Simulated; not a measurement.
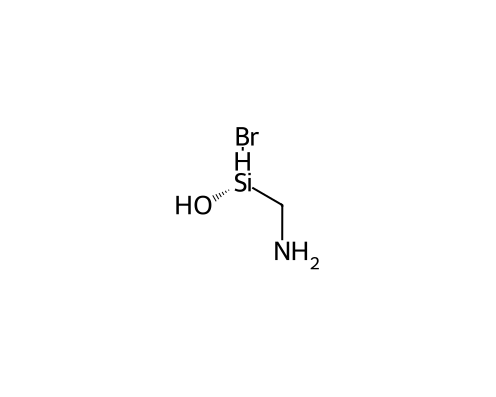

Figure made from data computed with an electronic-structure code.

Skeletal drawing of a molecule.

Question: Write the SMILES.

Answer: NC[Si@H](O)Br

Question: Give the formula, hydrogens included.

Answer: CH6BrNOSi.

Question: An optimisation with PBE-D4/def2-SVP gave a structure of which point group?

Answer: C1.

Run time: the run behind this (11 atoms in its input) needed 42 s (wall time) on 2 threads of AMD EPYC 7R13. The host was shared, and the program was a development build.
